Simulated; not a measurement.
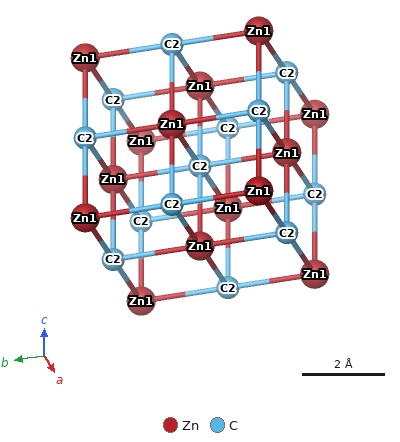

**Figure 1.** The structure as given in the input (ball-and-stick view of the cell 4 times as large as that of the calculation, set on its symmetry axes, seen at an oblique angle; atoms are numbered from 1 in the order of the input).

# Single-point calculation, with input and output: ZnC

ZnC (Fm-3m, 2 atoms in the cell), computed with DFT PBE, scalar-relativistic, plane waves, PAW, spin-polarised.

The structure was made by swapping elements on the sites of another compound; it need not be a known phase. It belongs to a series of runs on one base structure; here: rock salt type (Fm-3m, No. 225). Figures and captions count atoms from 1; the log counts them from 0 in places.

### The input
```yaml
crystal:
  lattice:
    - [0.0, 2.2232858879, 2.2232858879]
    - [2.2232858879, 0.0, 2.2232858879]
    - [2.2232858879, 2.2232858879, 0.0]
  atoms:
    - { symbol: Zn, position: [0.0, 0.0, 0.0] }
    - { symbol: C, position: [0.5, 0.5, 0.5], spin: 1.0 }
basis:
  ecutwfc: 420
kpoints:
  mp_grid: { grid: [8, 8, 8] }
hamiltonian:
  xc: pbe
scf:
  occupations: { method: gaussian, width: 0.1 }
  lower_state_search: "off"
output:
  forces: true
  stress: true
  eigenvalues: true
  populations: true
magnetization:
  spin_polarized: true
```

Machine: 1 thread of Intel Xeon @ 2.50GHz (Skylake/Cascade Lake), 192 GiB of memory available, shared host.

Run as:
```bash
dft run input.yaml --threads 1 --pin off --max-ram 2560MiB --backend cpu --events-out ev --progress --plain --runs-dir out
```

### Output
```
Engine: dft, x86_64-unknown-linux-gnu
Pseudopotentials: kind: paw
Pseudopotential: Zn, paw, valence charge 12, recommended cutoff 420 eV (normal), Zn.paw
Pseudopotential: C, paw, valence charge 4, recommended cutoff 420 eV (normal), C.paw
Functional definition: PBE
  parameter kappa = 0.804
  parameter beta = 0.06672455060314922
  exchange = pbe_x(kappa = kappa, mu = beta*pi^2/3)
  correlation = pbe_c(beta = beta)
Crystal: 2 atoms, lattice volume = 21.979 Å³
Basis set: ecut = 420 eV, 411 PW (Γ), exchange–correlation on 48×48×48 points (8 copies of the dense FFT grid, shifted against one another)
Bands: 13, of which v1, the nominal top of the filled ones, is band 8 counted from 1 (7 counted from 0)
Symmetry: 48 space group operations
Space group: Fm-3m (ITA 225), of the structure as read, at distance tolerance 2.8e-5 Å
Magnetic group: BNS 225.116 (UNI 1618), of the structure as read, at distance tolerance 2.8e-5 Å
k-points: 29 of 512
Non-local potential: Zn, projectors of the file, l = 0: 2, l = 1: 2, l = 2: 3, l = 3: 1
Non-local potential: C, projectors of the file, l = 0: 2, l = 1: 2, l = 2: 1
PAW form: soft (Blöchl's): semilocal exchange-correlation on the pseudo side does not see the compensation charge
PAW one-centre angular grid: Zn, 590 points (default); XC on 64 Gauss nodes
PAW one-centre angular grid: C, 110 points (default); XC on 64 Gauss nodes
Initial density: superposition of atomic densities (chi_scale 0.1, normalization cell, long waves kept (reshape's long-wave potential 0.00 eV rms))
Starting moments: Σ|m| = 1 μB on 1 of 2 sites
Initial wavefunctions: pseudopotential atomic-orbital guess
Functional: x = pbe(κ = 0.804, μ = 0.2195149727645171), c = pbe(β = 0.06672455060314922)
SCF iter   1: F=—  HF=-3566.700103 eV  |F-HF|=—  |Δ(HF+E_count)|=         —  Δρ=4.05e-2 (↑2.17e-2 ↓4.05e-2)  dr2=7.19e-1  dr2_m=8.55e-2  M=0.417 μB ∫|m|=0.435 μB  β_m=0.30  ethr=3.10e-3  ⟨swp⟩=4.7  Hψ=3776  notcnv=0
preconditioner: auto → none  [metal: Δε(μ)=0.002 eV  Ē_g=13.954 eV  σ=0.100 eV  W_gap=0.01  n_scr=8 (ndim 8)  ℏωp=31.7 eV  f_vac=0.000  D(μ)=1.28/eV (n_scr^D=14)  sad-step TF]
SCF iter   2: F=—  HF=-3566.645167 eV  |F-HF|=—  |Δ(HF+E_count)|=   5.49e-2  Δρ=2.76e-2 (↑1.53e-2 ↓2.76e-2)  dr2=2.17e-1  dr2_m=6.06e-2  M=0.353 μB ∫|m|=0.367 μB  β_m=0.30  ethr=3.10e-3  ⟨swp⟩=2.0  Hψ=1452  notcnv=0  defer=37
SCF iter   3: F=—  HF=-3566.628635 eV  |F-HF|=—  |Δ(HF+E_count)|=   1.65e-2  Δρ=1.65e-2 (↑1.39e-2 ↓1.65e-2)  dr2=3.22e-2  dr2_m=3.91e-2  M=0.327 μB ∫|m|=0.335 μB  β_m=0.30  ethr=1.35e-3  ⟨swp⟩=2.0  Hψ=1053  notcnv=0  defer=43
SCF iter   4: F=—  HF=-3566.641095 eV  |F-HF|=—  |Δ(HF+E_count)|=   1.25e-2  Δρ=1.35e-2 (↑1.35e-2 ↓1.15e-2)  dr2=4.19e-3  dr2_m=2.98e-2  M=0.276 μB ∫|m|=0.284 μB  β_m=0.30  ethr=2.01e-4  ⟨swp⟩=1.2  Hψ=1139  notcnv=0  defer=43
SCF iter   5: F=—  HF=-3566.655870 eV  |F-HF|=—  |Δ(HF+E_count)|=   1.48e-2  Δρ=1.02e-2 (↑1.02e-2 ↓9.78e-3)  dr2=3.31e-4  dr2_m=1.99e-2  M=0.247 μB ∫|m|=0.254 μB  β_m=0.30  ethr=2.62e-5  ⟨swp⟩=2.2  Hψ=1241  notcnv=0  defer=42
SCF iter   6: F=—  HF=-3566.665025 eV  |F-HF|=—  |Δ(HF+E_count)|=   9.15e-3  Δρ=8.31e-3 (↑8.31e-3 ↓8.02e-3)  dr2=2.16e-4  dr2_m=1.33e-2  M=0.226 μB ∫|m|=0.231 μB  β_m=0.30  ethr=2.07e-6  ⟨swp⟩=2.1  Hψ=1115  notcnv=0  defer=42
SCF iter   7: F=—  HF=-3566.671228 eV  |F-HF|=—  |Δ(HF+E_count)|=   6.20e-3  Δρ=7.06e-3 (↑7.06e-3 ↓7.04e-3)  dr2=1.76e-5  dr2_m=1.00e-2  M=0.198 μB ∫|m|=0.202 μB  β_m=0.30  ethr=1.35e-6  ⟨swp⟩=2.3  Hψ=1172  notcnv=0  defer=42
SCF iter   8: F=—  HF=-3566.675772 eV  |F-HF|=—  |Δ(HF+E_count)|=   4.54e-3  Δρ=6.39e-3 (↑6.39e-3 ↓6.29e-3)  dr2=7.04e-6  dr2_m=8.10e-3  M=0.167 μB ∫|m|=0.172 μB  β_m=0.30  ethr=1.10e-7  ⟨swp⟩=2.2  Hψ=1192  notcnv=0  defer=42
SCF iter   9: F=—  HF=-3566.679420 eV  |F-HF|=—  |Δ(HF+E_count)|=   3.65e-3  Δρ=5.77e-3 (↑5.77e-3 ↓5.76e-3)  dr2=2.50e-6  dr2_m=6.69e-3  M=0.138 μB ∫|m|=0.143 μB  β_m=0.30  ethr=4.40e-8  ⟨swp⟩=2.4  Hψ=1229  notcnv=0  defer=42
Mixer restart at iter 9: flushing history
spin-set hold released at iteration 9 (site moments contracting): the magnetisation degrees of freedom join the quasi-Newton model from the next iteration; the mixer history was flushed
SCF iter  10: F=—  HF=-3566.682397 eV  |F-HF|=—  |Δ(HF+E_count)|=   2.98e-3  Δρ=5.25e-3 (↑5.25e-3 ↓5.19e-3)  dr2=2.78e-6  dr2_m=5.49e-3  M=0.112 μB ∫|m|=0.118 μB  β_m=0.23  ethr=1.56e-8  ⟨swp⟩=2.7  Hψ=1313  notcnv=0  defer=41
SCF iter  11: F=—  HF=-3566.689589 eV  |F-HF|=—  |Δ(HF+E_count)|=   7.19e-3  Δρ=2.85e-3 (↑2.80e-3 ↓2.85e-3)  dr2=1.20e-6  dr2_m=1.61e-3  M=0.045 μB ∫|m|=0.051 μB  β_m=0.48  ethr=1.56e-8  ⟨swp⟩=3.1  Hψ=1615  notcnv=0  defer=41
SCF iter  12: F=—  HF=-3566.691634 eV  |F-HF|=—  |Δ(HF+E_count)|=   2.04e-3  Δρ=1.06e-3 (↑1.06e-3 ↓9.55e-4)  dr2=1.21e-5  dr2_m=2.02e-4  M=-0.014 μB ∫|m|=0.015 μB  β_m=0.74  ethr=7.49e-9  ⟨swp⟩=3.3  Hψ=1966  notcnv=0  defer=41
SCF iter  13: F=—  HF=-3566.691829 eV  |F-HF|=—  |Δ(HF+E_count)|=   1.95e-4  Δρ=5.48e-4 (↑5.48e-4 ↓5.46e-4)  dr2=1.71e-6  dr2_m=5.98e-5  M=-0.008 μB ∫|m|=0.008 μB  β_m=0.87  ethr=7.49e-9  ⟨swp⟩=2.3  Hψ=1291  notcnv=0  defer=42
SCF iter  14: F=—  HF=-3566.691903 eV  |F-HF|=—  |Δ(HF+E_count)|=   7.37e-5  Δρ=3.07e-4 (↑3.07e-4 ↓2.99e-4)  dr2=2.50e-5  dr2_m=1.16e-5  M=-0.003 μB ∫|m|=0.003 μB  β_m=0.66  ethr=7.49e-9  ⟨swp⟩=2.4  Hψ=1245  notcnv=0  defer=42
SCF iter  15: F=—  HF=-3566.691907 eV  |F-HF|=—  |Δ(HF+E_count)|=   4.02e-6  Δρ=1.36e-4 (↑1.36e-4 ↓9.54e-5)  dr2=5.98e-7  dr2_m=2.60e-6  M=-0.002 μB ∫|m|=0.002 μB  β_m=0.57  ethr=7.49e-9  ⟨swp⟩=2.2  Hψ=1198  notcnv=0  defer=42
SCF iter  16: F=—  HF=-3566.691910 eV  |F-HF|=—  |Δ(HF+E_count)|=   2.92e-6  Δρ=2.84e-5 (↑2.84e-5 ↓2.48e-5)  dr2=2.57e-8  dr2_m=1.38e-7  M=-0.000 μB ∫|m|=0.000 μB  β_m=0.79  ethr=6.25e-10  ⟨swp⟩=4.9  Hψ=3238  notcnv=0
iter 17 did not close the SCF: its close was put off for a magnetic moment that had not settled (scf_convergence_deferred on its scf_iter line)
SCF iter  17: F=-3566.691910 eV  HF=-3566.691910 eV  |F-HF|=2.42e-8  |Δ(HF+E_count)|=   1.02e-7  Δρ=1.43e-5 (↑1.43e-5 ↓1.31e-5)  dr2=2.57e-9  dr2_m=3.73e-8  M=-0.000 μB ∫|m|=0.000 μB  β_m=0.89  ethr=1.61e-10  ⟨swp⟩=3.3  Hψ=2098  notcnv=0
iter 18 did not close the SCF: its close was put off for a magnetic moment that had not settled (scf_convergence_deferred on its scf_iter line)
SCF iter  18: F=-3566.691910 eV  HF=-3566.691910 eV  |F-HF|=5.37e-11  |Δ(HF+E_count)|=   4.30e-8  Δρ=3.91e-7 (↑3.49e-7 ↓3.91e-7)  dr2=2.70e-12  dr2_m=2.69e-11  M=0.000 μB ∫|m|=0.000 μB  β_m=0.95  ethr=1.61e-11  ⟨swp⟩=1.4  Hψ=2248  notcnv=0
SCF iter  19: F=-3566.691910 eV  HF=-3566.691910 eV  |F-HF|=2.27e-12  |Δ(HF+E_count)|=  7.55e-11  Δρ=6.21e-8 (↑6.21e-8 ↓4.73e-8)  dr2=2.81e-13  dr2_m=5.15e-13  M=-0.000 μB ∫|m|=0.000 μB  ethr=1.00e-12  ⟨swp⟩=1.0  Hψ=2065  notcnv=0
WARN: the starting moments were not kept: the SCF closed with an absolute magnetisation of 7.5e-7 μB, where they sum to 1 μB in size (1 site). That is at most 0.1 of that sum. Measured as dr2_m measures the in/out step, that magnetisation stands 2.1e-13 eV from none, at or under the dr2_threshold of 1.0e-7 eV: it is no larger than a step whose dr2_m would equal this threshold. The system may hold no moment; this SCF shows only that its start led to no more than that. To try another start: raise the starting moments (crystal.atoms[].spin, magnetization.per_species, magnetization.initial_magnetization, or on a non-collinear deck that types none of these the spinor_matrix: blocks that start its atoms; where the total moment is fixed, keep their sum and leave initial_magnetization as it is; typed ones take the place of any that the run laid by itself, positive ones on a crystal's lanthanoids without a Hubbard term where scf.initial_density.shell_occupations: [] is typed) or, if the notice of its spin-set hold's release reads "site moments contracting" or "site moments show no strong build", lengthen the hold (scf.mixing.spin_hold: { on: { confirm: 4 } }). Each may lead to a state that holds a moment. A second SCF, from the converged charge density, with the starting moments and any scf.initial_density.shell_occupations laid on it anew, would have followed, and was not run: the deck does not ask for one (magnetization.retry_lost_moments is false, the default). To let it run, set magnetization.retry_lost_moments: true and run the deck again, where that key's refused combinations let it; where memory then withholds it, that run's warning says so.
SCF 1 converged in 19 iterations: F = -3566.691910 eV  dr2 = 2.81e-13
  greatest PAW one-centre occupation: 0.985 electrons in one spin orbital (limit 2), on the Zn atom at site 0 (counted from 0), in its partial waves of l = 2
```

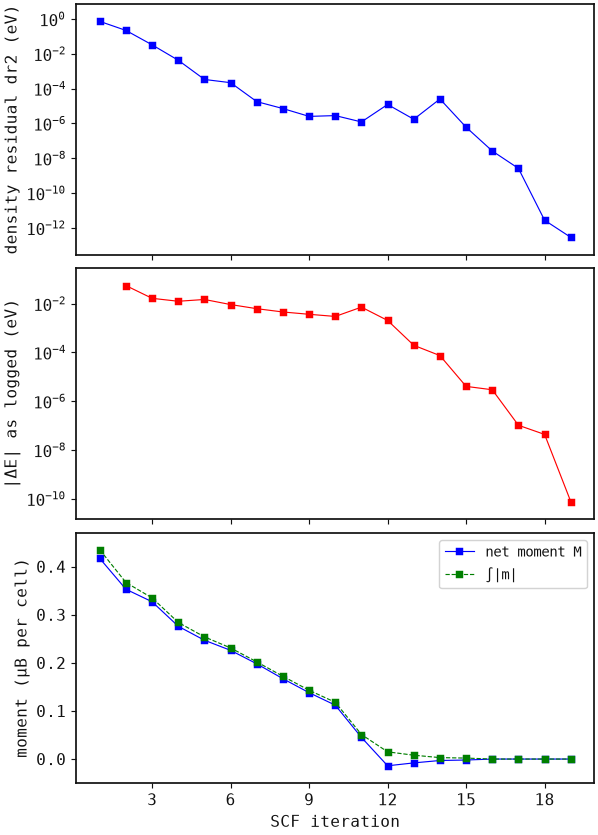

**Figure 2.** Convergence of the self-consistent field: density residual dr2, size of the energy change and magnetic moment against the SCF iteration. The residual falls unevenly and jumps up by a factor of two or more 2 times on the way down. The net moment goes from 0.4 to 0.0 μB per cell, and ∫|m| falls to zero.

```
SCF converged after 19 iterations
Magnetization: -0.0000 μB (8.0000 up, 8.0000 down)
Absolute magnetization: 0.0000 μB (∫|ρ↑−ρ↓|, with the PAW one-centre terms)
Spin contamination: 0.0000 ħ² per cell (⟨S²⟩ above its minimum at these occupations)
Per-site moments (μB) at R_I (Å): [(-5.691201137150153e-10, 0.9171054287587499), (-4.7314375148024986e-7, 0.9171054287587499)]
Free energy (F): -3566.691910 eV
Harris-Foulkes:  -3566.691910 eV  (|F-HF|=2.27e-12)
Internal energy: -3566.688367 eV  (E = F + TS)
E sigma→0 (E₀):  -3566.690138 eV
Entropy (-TS):   -0.003544 eV (-1.772 meV/atom)
Fermi energy:    9.838744 eV
--- Per-component energies (eV) ---
  E_band       = 61.711309
  E_kinetic    = 211.842193
  E_local      = -1624.025908  (includes V_loc(G=0)·N_el)
  E_nonlocal   = 638.400019
  E_hartree    = 670.771708
  E_xc         = -183.888203
  E_vxc        = -109.783974  (∫ρ·V_xc dr)
  E_paw        = -1922.599340  (= ΣΔE_a)
  E_vpaw       = -396.264039  (= ΣTr[D̂ρ^β])
  E_aug_tail   = -0.000375  (compensation charges beyond the density's cutoff)
  E_ewald      = -1357.188460
  E_smearing   = -0.003544  (= −TS)
  E_closure    = 0.000000  (closes the sum)
  Σ components = -3566.691910   (vs F -3566.691910, Δ=0.00e0)
--- Forces (eV/Å), atoms counted from 1 ---
  atom   1  Zn    -0.00000000    -0.00000000     0.00000000
  atom   2  C      0.00000000    -0.00000000     0.00000000
  max |Σ_I F_I| component: 5.26e-30 eV/Å
--- Stress (GPa, compression-positive) ---
       -5.034479      -0.000000      -0.000000
       -0.000000      -5.034479       0.000000
       -0.000000       0.000000      -5.034479
  P = ⅓ Tr σ = -5.0345 GPa (-50.345 kbar)
--- Band table (eV; the first three rows and the last of 58) ---
  k-point 0 ↑: bands = ["-3.4973", "3.2859", "3.2859", "3.2859", "3.3739", "3.3739", "11.0203", "11.0203", "11.0203", "16.1357", "24.6566", "24.6566", "24.6566"]
  k-point 1 ↑: bands = ["-3.2027", "3.2416", "3.2666", "3.2666", "3.3559", "3.3559", "9.9044", "11.1186", "11.1186", "16.8931", "22.1669", "23.9832", "23.9832"]
  k-point 2 ↑: bands = ["-2.3506", "3.0807", "3.0871", "3.0871", "3.4550", "3.4550", "7.7462", "11.3706", "11.3706", "17.6039", "20.7384", "21.9987", "21.9987"]
  k-point 28 ↓: bands = ["-0.0466", "3.0526", "3.1041", "3.1041", "3.7034", "5.0238", "6.6957", "6.6957", "7.6445", "16.8627", "21.3219", "21.3219", "21.3983"]
--- Löwdin populations: 2 sites ---
  site symbol       q [e]    m [muB]
     0     Zn     10.5455     0.0000
     1      C      5.3093    -0.0000
  spilling = 0.009075 (of n_electrons = 16.000000)
```

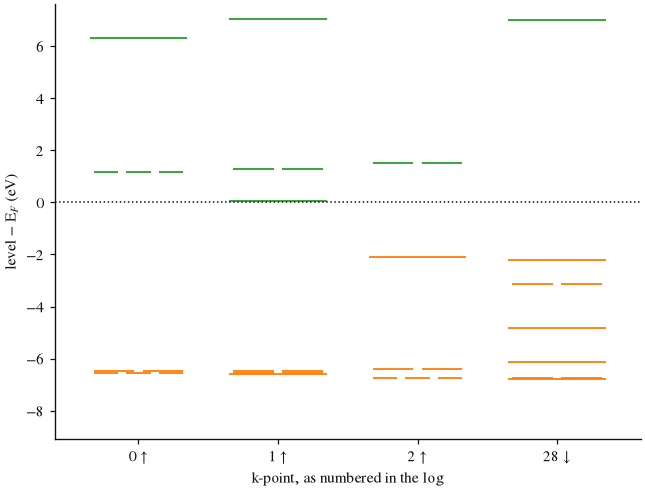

**Figure 3.** Kohn–Sham levels near the Fermi level (dotted) at the few k-points that the log prints; levels within 0.02 eV of each other stand side by side. The system is metallic on the full mesh.

### Results in brief

- outcome: converged
- space group (tolerance 0.01 Å): Fm-3m (225)
- electrons treated: 16
- free energy: −3566.6919 eV
- Fermi energy: 9.839 eV
- gap on the k-point mesh: none (metallic)
- net moment of the cell: 0.00 μB
- integrated absolute moment: 0.00 μB
- pressure: −5.03 GPa
- largest force (length of the vector): under 0.001 eV/Å
- wall time: 3.1 s
- peak memory: 0.34 GiB

### Notes

The program warns: some starting moments were not kept. The cell is under a tension of 5.0 GPa at this level, so it is not at its equilibrium volume.
